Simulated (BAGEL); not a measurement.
**SiHBrF2 (SMILES F[SiH](F)Br) at HF/STO-3G (density fitting with qzvpp-jkfit)**

Aim: the vertical electron affinity of SiHBrF2 at HF/STO-3G (density fitting with qzvpp-jkfit), from 2 runs. 

The results are computed with BAGEL 1.2.2.

**1. The structure to begin with**

SiHBrF2: 5 atoms, total charge 0, spin state singlet. As SMILES, `F[SiH](F)Br`. Geometry: relaxed at PBE0-D4/def2-TZVP.

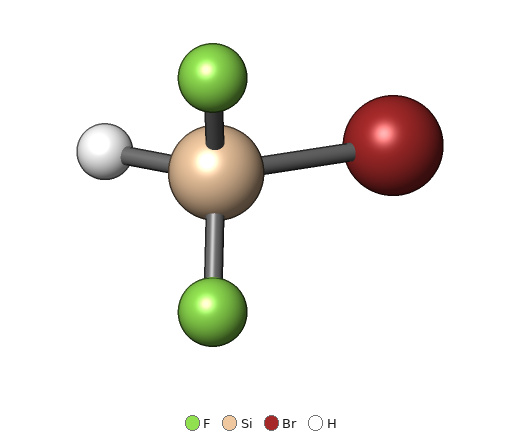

The structure, seen from a chosen angle (fluorine green, silicon light orange, bromine red, hydrogen white).

**2. A single-point energy at HF/STO-3G (density fitting with qzvpp-jkfit)**

calc.json reads:

```json
{ "bagel" : [

{
  "title" : "molecule",
  "basis" : "sto-3g",
  "df_basis" : "qzvpp-jkfit",
  "angstrom" : true,
  "geometry" : [
    { "atom" : "F", "xyz" : [   -0.224900,   -0.396300,    1.531900 ] },
    { "atom" : "Si", "xyz" : [    0.124200,    0.002500,    0.045800 ] },
    { "atom" : "F", "xyz" : [    0.210200,    1.576700,   -0.017200 ] },
    { "atom" : "Br", "xyz" : [   -1.476800,   -0.678900,   -1.271900 ] },
    { "atom" : "H", "xyz" : [    1.417200,   -0.577700,   -0.330000 ] }
  ]
},
{ "title" : "hf" },
{ "title" : "print", "file" : "orbitals.molden", "orbitals" : true }

]}
```

Launch:

```sh
$ BAGEL_NUM_THREADS=1 BAGEL calc.json > calc.out
```

Output:

```text
* using 1 threads per process

  ===============================================================
  ===============================================================

  *** Geometry ***

  { "atom" : "F", "xyz" : [     -0.424999,     -0.748898,      2.894871 ] },
  { "atom" : "Si", "xyz" : [      0.234704,      0.004724,      0.086549 ] },
  { "atom" : "F", "xyz" : [      0.397220,      2.979531,     -0.032503 ] },
  { "atom" : "Br", "xyz" : [     -2.790748,     -1.282935,     -2.403543 ] },
  { "atom" : "H", "xyz" : [      2.678120,     -1.091695,     -0.623610 ] },

  Number of auxiliary basis functions:      566

  Since a DF basis is specified, we compute 2- and 3-index integrals:
    o Being stored without compression. Storage requirement is 0.007 GB

  Number of basis functions:       38
  Number of electrons      :       68

    * METHOD: MOLECULE                             0.27

  *** RHF ***

  === Nuclear Repulsion ===
   343.2334597798

      * DIIS with orbital gradients will be used.

  === RHF iteration (sto-3g) ===
      0      -3026.90402817          0.01318574           0.06
      1      -3027.01163210          0.00235465           0.07
      2      -3027.01501635          0.00059632           0.06
      3      -3027.01544465          0.00010444           0.05
      4      -3027.01545810          0.00001539           0.06
      5      -3027.01545832          0.00000200           0.05
      6      -3027.01545833          0.00000054           0.06
      7      -3027.01545833          0.00000012           0.05
      8      -3027.01545833          0.00000003           0.06
      9      -3027.01545833          0.00000000           0.05
    * SCF iteration converged.

    * Permanent dipole moment:
           (   -0.670244,     0.034853,    -0.144024) a.u.

    * METHOD: HF                                   0.80

    * METHOD: PRINT                                0.00

  ===============================================================
```

Run time: 1.2 s. Hardware: 1 thread of Arm Neoverse V1, shared host; peak memory 0.085 GiB.

**3. The doublet anion at the same level**

input.json reads:

```json
{ "bagel": [

{
  "title": "molecule",
  "basis": "sto-3g",
  "df_basis": "qzvpp-jkfit",
  "angstrom": true,
  "geometry": [
    { "atom": "F", "xyz": [      -0.224900,      -0.396300,       1.531900 ] },
    { "atom": "Si", "xyz": [       0.124200,       0.002500,       0.045800 ] },
    { "atom": "F", "xyz": [       0.210200,       1.576700,      -0.017200 ] },
    { "atom": "Br", "xyz": [      -1.476800,      -0.678900,      -1.271900 ] },
    { "atom": "H", "xyz": [       1.417200,      -0.577700,      -0.330000 ] }
  ]
},

{ "title": "uhf", "charge": -1, "nopen": 1 },

{ "title": "print", "file": "orbitals.molden", "orbitals": true }

]}
```

Launch:

```sh
$ BAGEL_NUM_THREADS=1 BAGEL input.json > input.out
```

Output:

```text
* using 1 threads per process

  ===============================================================
  ===============================================================

  *** Geometry ***

  { "atom" : "F", "xyz" : [     -0.424999,     -0.748898,      2.894871 ] },
  { "atom" : "Si", "xyz" : [      0.234704,      0.004724,      0.086549 ] },
  { "atom" : "F", "xyz" : [      0.397220,      2.979531,     -0.032503 ] },
  { "atom" : "Br", "xyz" : [     -2.790748,     -1.282935,     -2.403543 ] },
  { "atom" : "H", "xyz" : [      2.678120,     -1.091695,     -0.623610 ] },

  Number of auxiliary basis functions:      566

  Since a DF basis is specified, we compute 2- and 3-index integrals:
    o Being stored without compression. Storage requirement is 0.007 GB

  Number of basis functions:       38
  Number of electrons      :       68

    * METHOD: MOLECULE                             0.27

  *** Open-shell HF ***

  === Nuclear Repulsion ===
   343.2334597798

      * DIIS with orbital gradients will be used.

  === UHF iteration (sto-3g) ===
      0      -3026.61323879          0.01879672           0.10
      1      -3026.68006024          0.00324295           0.10
      2      -3026.68569763          0.00117846           0.11
      3      -3026.68801380          0.00062245           0.10
      4      -3026.68924533          0.00018729           0.12
      5      -3026.68951454          0.00006628           0.10
      6      -3026.68955625          0.00002083           0.11
      7      -3026.68956210          0.00000749           0.10
      8      -3026.68956288          0.00000323           0.10
      9      -3026.68956295          0.00000129           0.11
     10      -3026.68956296          0.00000040           0.11
     11      -3026.68956296          0.00000021           0.10
     12      -3026.68956296          0.00000003           0.10
     13      -3026.68956296          0.00000001           0.10
    * SCF iteration converged.

    * S^2 (UHF) is 0.7521

    * Permanent dipole moment:
           (   -0.139781,    -0.153617,    -0.234857) a.u.

    * METHOD: UHF                                  1.63

    * METHOD: PRINT                                0.00

  ===============================================================
```

Run time: 2.1 s. Hardware: 1 thread of Arm Neoverse V1, shared host; peak memory 0.085 GiB.

**4. Outcome**

Level: HF/STO-3G (density fitting with qzvpp-jkfit).

| quantity | value |
| --- | --- |
| singlet SiHBrF2: total energy | -3027.01546 Eh |
| singlet SiHBrF2: dipole moment | 1.74 D |
| singlet SiHBrF2: HOMO energy | -8.93 eV |
| singlet SiHBrF2: LUMO energy | 9.19 eV |
| singlet SiHBrF2: HOMO–LUMO gap | 18.12 eV |
| doublet anion: total energy | -3026.68956 Eh |
| doublet anion: ⟨S²⟩ | 0.752 |
| vertical electron affinity (to the doublet anion) | -8.868 eV |

**Reading.** The anion lies 8.87 eV (205 kcal/mol) above the neutral: the electron isn't bound at this level, and such a value depends on the basis. Without diffuse functions anions come out too high. Hartree–Fock misses the correlation that binds many anions. In a minimal basis such a difference can be off by several eV, whatever the method.
